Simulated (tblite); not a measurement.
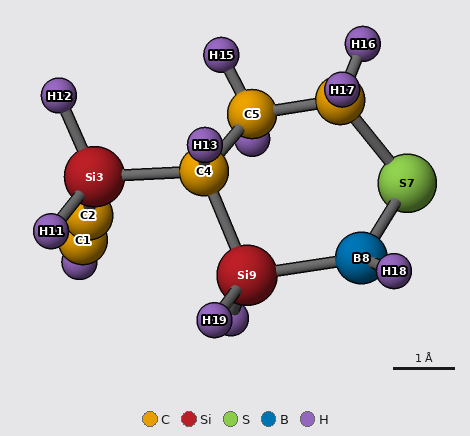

*The starting structure (ball-and-stick view, seen at a tilt; atoms are numbered from 1 in the order of the input).*

## Run report: C₅H₁₁BSSi₂, geometry relaxation (part 1 of 4)

C₅H₁₁BSSi₂, computed with GFN2-xTB geometry optimisation, gas phase (tblite 0.8.0).

It belongs to a series of runs on one base structure; here: BH inserted into a S-Si bond.

## The input
```
{"job": {"kind": "relax", "xc": "GFN2-xTB", "basis": "xTB"}, "charge": 0, "multiplicity": 1}
C      3.303300    -0.616700    -1.500300
C      2.726200    -0.207000    -0.523100
Si     1.883800     0.391100     0.973600
C      0.013600     0.329100     0.720500
C     -0.446200    -1.123100     0.442900
C     -1.983300    -1.269600     0.366000
S     -2.644500    -0.772000    -1.268800
B     -2.294100     1.062400    -1.018000
Si    -0.465200     1.508100    -0.638900
H      3.784900    -0.968300    -2.361300
H      2.277700     1.780700     1.235300
H      2.242400    -0.448400     2.119900
H     -0.463100     0.672200     1.681600
H      0.013900    -1.491700    -0.512700
H     -0.082900    -1.768800     1.257800
H     -2.236900    -2.338500     0.526900
H     -2.470800    -0.695100     1.188600
H     -3.167200     1.782100    -0.687800
H     -0.351800     2.905400    -0.173600
H      0.355000     1.278800    -1.831700
```

The first line tells a small driver script what to run in tblite; the rest is the geometry in Å.

Launch command:
```bash
OMP_NUM_THREADS=1 python <driver script> task.json out
```

## Log
```
step      E/eV     max force
  0    -656.81807    1.474
  1    -656.91904    2.574
  2    -656.95289    2.912
  3    -657.03689    0.662
  4    -657.07575    0.626
  5    -657.12957    1.090
  6    -657.16620    0.715
  7    -657.20082    0.463
  8    -657.23262    0.568
  9    -657.26931    0.858
 10    -657.30876    0.696
 11    -657.34818    0.517
 12    -657.39021    0.482
 13    -657.43710    0.817
 14    -657.48411    0.766
 15    -657.52257    0.551
 16    -657.55172    0.399
 17    -657.57797    0.414
 18    -657.60846    0.581
 19    -657.63906    0.623
 20    -657.65945    0.554
 21    -657.67040    0.501
 22    -657.68369    0.283
 23    -657.69318    0.204
 24    -657.70183    0.182
 25    -657.70972    0.194
 26    -657.71533    0.216
 27    -657.72037    0.235
 28    -657.72646    0.220
 29    -657.73319    0.214
 30    -657.74100    0.253
 31    -657.74908    0.293
 32    -657.75592    0.249
 33    -657.76020    0.163
 34    -657.76307    0.153
 35    -657.76569    0.136
 36    -657.76827    0.161
 37    -657.77074    0.106
 38    -657.77280    0.110
 39    -657.77448    0.104
 40    -657.77586    0.082
 41    -657.77700    0.089
 42    -657.77810    0.095
 43    -657.77930    0.084
 44    -657.78056    0.099
 45    -657.78161    0.085
 46    -657.78242    0.082
 47    -657.78315    0.063
 48    -657.78397    0.079
 49    -657.78487    0.072
 50    -657.78566    0.053
 51    -657.78621    0.049
 52    -657.78659    0.046
 53    -657.78696    0.047
 54    -657.78742    0.055
 55    -657.78799    0.073
 56    -657.78862    0.070
 57    -657.78917    0.049
 58    -657.78959    0.045
 59    -657.78992    0.041
 60    -657.79028    0.050
 61    -657.79075    0.061
 62    -657.79130    0.059
 63    -657.79180    0.063
 64    -657.79219    0.055
 65    -657.79249    0.040
 66    -657.79275    0.035
 67    -657.79299    0.034
 68    -657.79321    0.043
 69    -657.79344    0.049
 70    -657.79371    0.049
 71    -657.79400    0.046
 72    -657.79426    0.047
 73    -657.79451    0.041
 74    -657.79484    0.059
 75    -657.79537    0.080
 76    -657.79601    0.078
 77    -657.79653    0.046
 78    -657.79680    0.027
 79    -657.79697    0.030
 80    -657.79718    0.039
 81    -657.79750    0.046
 82    -657.79796    0.039
 83    -657.79845    0.060
 84    -657.79886    0.043
 85    -657.79917    0.041
 86    -657.79946    0.039
 87    -657.79979    0.037
 88    -657.80019    0.037
 89    -657.80057    0.037
 90    -657.80093    0.043
 91    -657.80122    0.028
 92    -657.80143    0.027
 93    -657.80161    0.027
 94    -657.80179    0.026
 95    -657.80198    0.031
 96    -657.80223    0.048
 97    -657.80255    0.051
 98    -657.80289    0.045
 99    -657.80317    0.042
100    -657.80336    0.024
101    -657.80354    0.025
102    -657.80374    0.035
103    -657.80392    0.037
104    -657.80412    0.031
105    -657.80425    0.025
106    -657.80435    0.038
107    -657.80442    0.062
108    -657.80451    0.030
109    -657.80460    0.033
110    -657.80472    0.024
111    -657.80482    0.018
112    -657.80496    0.021
113    -657.80506    0.027
114    -657.80518    0.024
115    -657.80530    0.024
116    -657.80545    0.022
117    -657.80560    0.024
118    -657.80576    0.034
119    -657.80594    0.039
120    -657.80614    0.032
121    -657.80631    0.030
122    -657.80644    0.024
123    -657.80656    0.031
124    -657.80670    0.036
125    -657.80690    0.042
126    -657.80707    0.031
127    -657.80718    0.023
128    -657.80725    0.020
129    -657.80732    0.020
130    -657.80740    0.034
131    -657.80751    0.044
132    -657.80764    0.047
133    -657.80777    0.036
134    -657.80787    0.021
135    -657.80794    0.019
136    -657.80798    0.018
137    -657.80803    0.018
138    -657.80810    0.019
139    -657.80821    0.025
140    -657.80831    0.029
141    -657.80840    0.025
142    -657.80847    0.020
143    -657.80854    0.017
144    -657.80861    0.023
145    -657.80869    0.022
146    -657.80876    0.021
147    -657.80882    0.014
148    -657.80886    0.010
149    -657.80888    0.010
```

## Trajectory as extended XYZ (Å, eV, eV/Å), 41 of the 150 frames kept, from step=0 to step=149
```
20
Properties=species:S:1:pos:R:3:forces:R:3 step=0 energy=-656.81807
C     3.3033   -0.6167   -1.5003   -0.3170   0.1920   0.4660
C     2.7262   -0.2070   -0.5231    0.5500  -0.4200  -0.9120
Si    1.8838    0.3911    0.9736    0.1170   0.3950   0.8500
C     0.0136    0.3291    0.7205   -0.1690  -0.8780   1.1720
C    -0.4462   -1.1231    0.4429   -0.0420   0.2520  -0.2630
C    -1.9833   -1.2696    0.3660    0.8470  -0.3390   0.6990
S    -2.6445   -0.7720   -1.2688   -0.3940   0.7350   0.2360
B    -2.2941    1.0624   -1.0180   -0.7050  -0.6650   0.5500
Si   -0.4652    1.5081   -0.6389   -0.4390   0.7670  -0.8820
H     3.7849   -0.9683   -2.3613    0.1030  -0.0620  -0.1560
H     2.2777    1.7807    1.2353    0.0310  -0.0210  -0.0190
H     2.2424   -0.4484    2.1199    0.0610  -0.1130   0.0460
H    -0.4631    0.6722    1.6816    0.2810  -0.3200  -0.7130
H     0.0139   -1.4917   -0.5127   -0.4100   0.2890   0.7650
H    -0.0829   -1.7688    1.2578   -0.0960   0.0900  -0.1940
H    -2.2369   -2.3385    0.5269   -0.0650   0.5800  -0.3950
H    -2.4708   -0.6951    1.1886    0.2280  -0.2230  -0.6780
H    -3.1672    1.7821   -0.6878   -0.1820  -0.2500  -0.5920
H    -0.3518    2.9054   -0.1736    0.2780  -0.0900   0.0170
H     0.3550    1.2788   -1.8317    0.3220   0.0820   0.0020
20
Properties=species:S:1:pos:R:3:forces:R:3 step=4 energy=-657.07575
C     3.3019   -0.6181   -1.5031    0.2760  -0.2180  -0.5140
C     2.7329   -0.2132   -0.5295   -0.1940   0.1400   0.4470
Si    1.8945    0.4008    1.0022    0.1550  -0.0340  -0.0150
C     0.0196    0.3103    0.7362    0.0490   0.2200  -0.0350
C    -0.4436   -1.1153    0.4527    0.1330   0.0920  -0.0510
C    -1.9440   -1.2755    0.3809   -0.0620   0.0230  -0.1360
S    -2.6767   -0.7376   -1.2411   -0.3670  -0.0100   0.2850
B    -2.3282    1.0276   -0.9780   -0.1630   0.0210   0.2940
Si   -0.4898    1.5251   -0.6682   -0.0160  -0.1050   0.0630
H     3.7911   -0.9721   -2.3710   -0.0820   0.0590   0.1360
H     2.2827    1.7885    1.2367    0.0610   0.0730   0.0360
H     2.2511   -0.4603    2.1295    0.1040  -0.1000   0.0950
H    -0.4611    0.6566    1.6630    0.0090  -0.0820  -0.1070
H    -0.0039   -1.4765   -0.4807    0.0340   0.0220   0.0130
H    -0.0863   -1.7688    1.2483    0.0850  -0.1390   0.1610
H    -2.2421   -2.3179    0.5000    0.0160   0.0060  -0.2200
H    -2.4578   -0.7028    1.1561    0.0600   0.0430  -0.0190
H    -3.1944    1.7696   -0.7334   -0.3960  -0.0360  -0.4830
H    -0.3301    2.9046   -0.1717    0.1860  -0.0650  -0.0220
H     0.3790    1.2858   -1.8320    0.1130   0.0900   0.0730
20
Properties=species:S:1:pos:R:3:forces:R:3 step=7 energy=-657.20082
C     3.3000   -0.6220   -1.5094    0.0250  -0.0130   0.0090
C     2.7436   -0.2208   -0.5211    0.0600  -0.0060   0.0700
Si    1.9237    0.4006    1.0212    0.0210   0.0320   0.0450
C     0.0444    0.3302    0.7246   -0.0250  -0.3160   0.3200
C    -0.4220   -1.1052    0.4662   -0.0500  -0.1100  -0.2760
C    -1.9261   -1.2705    0.3662   -0.0760  -0.0740   0.1970
S    -2.7661   -0.7154   -1.1729   -0.1570   0.0980  -0.0160
B    -2.3802    1.0150   -0.9045   -0.1700   0.3250  -0.2830
Si   -0.5110    1.5149   -0.6720    0.0490   0.0730   0.1310
H     3.7919   -0.9729   -2.3746   -0.0760   0.0320   0.0640
H     2.2984    1.8065    1.2449    0.0490  -0.1610   0.0300
H     2.2762   -0.4847    2.1517    0.0290   0.0990  -0.1180
H    -0.4649    0.6400    1.6478    0.1290   0.1480  -0.0160
H    -0.0017   -1.4653   -0.4673    0.2890  -0.1140  -0.1990
H    -0.0772   -1.7842    1.2603   -0.0100   0.1890  -0.0500
H    -2.2411   -2.3103    0.4450    0.1680  -0.0840   0.0480
H    -2.4388   -0.7010    1.1378    0.0260  -0.0690   0.3070
H    -3.2843    1.7561   -0.8541   -0.0920   0.0610  -0.3490
H    -0.2820    2.8931   -0.1748    0.0350  -0.1460  -0.0730
H     0.4124    1.3066   -1.8181   -0.2240   0.0350   0.1600
20
Properties=species:S:1:pos:R:3:forces:R:3 step=11 energy=-657.34818
C     3.2994   -0.6247   -1.4994   -0.0450   0.0530   0.1660
C     2.7712   -0.2295   -0.4933    0.0790  -0.0260  -0.0800
Si    1.9493    0.3972    1.0400   -0.2090  -0.0720  -0.0990
C     0.0663    0.2988    0.7458   -0.1120   0.3110  -0.3970
C    -0.4085   -1.1210    0.4261    0.0160   0.1000   0.2210
C    -1.9278   -1.2773    0.3791    0.1620   0.0030  -0.1370
S    -2.8890   -0.6537   -1.0818    0.2080   0.2310   0.3440
B    -2.4673    1.0769   -0.9156    0.1330  -0.0960  -0.2930
Si   -0.5408    1.4984   -0.6259   -0.3960  -0.0150   0.0040
H     3.7759   -0.9686   -2.3698    0.0160  -0.0380  -0.0880
H     2.3318    1.7896    1.2649    0.0540   0.0240   0.0560
H     2.3153   -0.4872    2.1502    0.0620  -0.0310   0.0810
H    -0.4410    0.6547    1.6491    0.0590  -0.2220   0.1680
H     0.0681   -1.4802   -0.4985   -0.2360   0.0850   0.2160
H    -0.0708   -1.7611    1.2525   -0.0280  -0.1850  -0.1730
H    -2.1974   -2.3317    0.4077   -0.0180  -0.0030   0.1510
H    -2.4031   -0.7312    1.2042    0.2210  -0.3780   0.0290
H    -3.4000    1.7707   -1.0836    0.2820   0.2170  -0.2590
H    -0.2208    2.8583   -0.1887   -0.0450   0.1870   0.1630
H     0.3840    1.3325   -1.7660   -0.2020  -0.1440  -0.0730
20
Properties=species:S:1:pos:R:3:forces:R:3 step=15 energy=-657.52257
C     3.3065   -0.6275   -1.4835    0.1400  -0.1140  -0.2990
C     2.8010   -0.2340   -0.4687   -0.1390   0.0470   0.0720
Si    1.9280    0.3873    1.0353    0.2060   0.0920   0.0130
C     0.0472    0.3166    0.7200    0.0070  -0.0030   0.3680
C    -0.3980   -1.1118    0.4176    0.0680  -0.0040  -0.0220
C    -1.9004   -1.2940    0.3890   -0.1170  -0.0490   0.2130
S    -2.9459   -0.5630   -0.9424   -0.2460  -0.2140   0.0140
B    -2.5061    1.1366   -1.0180   -0.0430   0.0550   0.2090
Si   -0.6363    1.5222   -0.5958    0.3980   0.3620  -0.1190
H     3.7588   -0.9694   -2.3736   -0.0160   0.0220   0.1000
H     2.3683    1.7629    1.2945   -0.0620  -0.0130   0.0050
H     2.3519   -0.4832    2.1525   -0.1500   0.0220  -0.0580
H    -0.3986    0.6170    1.6827   -0.0840  -0.1190  -0.0980
H     0.0786   -1.4770   -0.4924   -0.1170   0.1000  -0.2040
H    -0.0657   -1.7808    1.2129    0.1810  -0.0870   0.1820
H    -2.1570   -2.3535    0.4173   -0.0160  -0.0120  -0.2610
H    -2.3218   -0.8517    1.2907   -0.0360   0.0500   0.1720
H    -3.3971    1.8402   -1.3430    0.3780  -0.0720  -0.2540
H    -0.2000    2.8618   -0.1609   -0.2020   0.0430   0.1280
H     0.2815    1.3119   -1.7369   -0.1470  -0.1050  -0.1590
20
Properties=species:S:1:pos:R:3:forces:R:3 step=19 energy=-657.63906
C     3.3142   -0.6339   -1.4919   -0.1540   0.1080   0.2480
C     2.7989   -0.2374   -0.4789    0.0350  -0.0320  -0.2080
Si    1.9439    0.3959    1.0317   -0.1670  -0.0380  -0.0240
C     0.0492    0.3290    0.7420    0.0390  -0.1390  -0.1930
C    -0.3867   -1.1096    0.4256   -0.1490  -0.0170  -0.0230
C    -1.9008   -1.3058    0.4337   -0.0100   0.0550   0.0090
S    -3.0076   -0.5391   -0.8508    0.1810   0.2890   0.1650
B    -2.5070    1.1484   -1.0157    0.2400  -0.1430   0.0560
Si   -0.6238    1.5753   -0.5926   -0.0760  -0.5200   0.3350
H     3.7609   -0.9757   -2.3766    0.0960  -0.0690  -0.1170
H     2.3752    1.7614    1.3122    0.0210   0.1260  -0.0070
H     2.3340   -0.4812    2.1464   -0.0430  -0.0510   0.0220
H    -0.4105    0.5723    1.7035   -0.0670   0.1790   0.0750
H     0.0401   -1.4417   -0.5241   -0.0330   0.0530  -0.0030
H    -0.0228   -1.8024    1.2116    0.0120   0.2650  -0.3030
H    -2.1450   -2.3669    0.3637    0.0160   0.0450   0.0130
H    -2.2897   -0.9130    1.3738   -0.0980  -0.0810   0.0510
H    -3.2918    1.8589   -1.5346    0.1610  -0.2030  -0.0290
H    -0.2377    2.9031   -0.1044   -0.0450   0.0900   0.0050
H     0.2018    1.2731   -1.7779    0.0410   0.0860  -0.0740
20
Properties=species:S:1:pos:R:3:forces:R:3 step=22 energy=-657.68369
C     3.3145   -0.6343   -1.4932    0.0690  -0.0700  -0.2110
C     2.7890   -0.2341   -0.4903   -0.1130   0.0900   0.1130
Si    1.9360    0.3985    1.0256    0.0020   0.0150   0.0020
C     0.0474    0.3178    0.7485   -0.0650   0.0960   0.0700
C    -0.3980   -1.1100    0.4196   -0.0180   0.1470  -0.0430
C    -1.9075   -1.3077    0.4565   -0.0220   0.0360  -0.0410
S    -3.0030   -0.5173   -0.8202   -0.0060  -0.0090   0.1640
B    -2.4722    1.1400   -1.0129    0.1020   0.0980  -0.0080
Si   -0.6107    1.5591   -0.5662    0.0450   0.0340   0.0010
H     3.7677   -0.9816   -2.3805   -0.0110   0.0150   0.0950
H     2.3738    1.7678    1.3148   -0.0310  -0.0020  -0.0470
H     2.3154   -0.4806    2.1409   -0.0080  -0.0660   0.0320
H    -0.4200    0.5741    1.7131    0.0750   0.0470  -0.1200
H     0.0201   -1.4249   -0.5414   -0.1050   0.0350   0.0230
H    -0.0042   -1.7871    1.1885    0.0350  -0.0570  -0.1070
H    -2.1412   -2.3683    0.3516   -0.0370   0.0470   0.0870
H    -2.2942   -0.9377    1.4115   -0.0210  -0.1320  -0.0890
H    -3.2219    1.8492   -1.5838    0.1280  -0.2100   0.0030
H    -0.2678    2.9239   -0.0837   -0.0410  -0.2610  -0.1010
H     0.1716    1.2638   -1.8017    0.0220   0.1460   0.1780
20
Properties=species:S:1:pos:R:3:forces:R:3 step=26 energy=-657.71533
C     3.3087   -0.6346   -1.4999   -0.0810   0.0600   0.1370
C     2.7755   -0.2257   -0.5012    0.0260  -0.0130  -0.0730
Si    1.9372    0.4004    1.0279    0.0120  -0.0450   0.0060
C     0.0492    0.3256    0.7579    0.0320  -0.0010  -0.0510
C    -0.4049   -1.0917    0.4139    0.0050  -0.0700   0.0120
C    -1.9106   -1.3064    0.4716   -0.0270  -0.0160   0.0620
S    -3.0270   -0.4863   -0.7500   -0.0640  -0.0140  -0.0120
B    -2.4438    1.1404   -1.0049   -0.1080  -0.0610  -0.1320
Si   -0.6010    1.5541   -0.5512   -0.0720  -0.0060  -0.0790
H     3.7752   -0.9874   -2.3749    0.0040  -0.0070   0.0010
H     2.3703    1.7731    1.3103   -0.0150  -0.0300  -0.0280
H     2.3028   -0.4941    2.1420    0.0030   0.0050  -0.0380
H    -0.4192    0.5842    1.7119   -0.0010   0.0630   0.1060
H    -0.0154   -1.3973   -0.5586   -0.0300   0.0840  -0.1080
H     0.0187   -1.7879    1.1486   -0.0220  -0.0580  -0.0210
H    -2.1413   -2.3639    0.3452    0.0130  -0.0330   0.0140
H    -2.2960   -0.9856    1.4385    0.0020  -0.0050   0.1180
H    -3.1554    1.8046   -1.6633    0.0420  -0.0670   0.0530
H    -0.2872    2.9021   -0.0793    0.0810   0.1460   0.0520
H     0.1591    1.2872   -1.7874    0.2030   0.0700  -0.0190
```

Run time: the GFN2-xTB geometry optimisation behind this (20 atoms in its input) took 3 s of wall time on one thread of Arm Neoverse N1, with a peak memory of 0.18 GiB. The host was shared with other jobs.
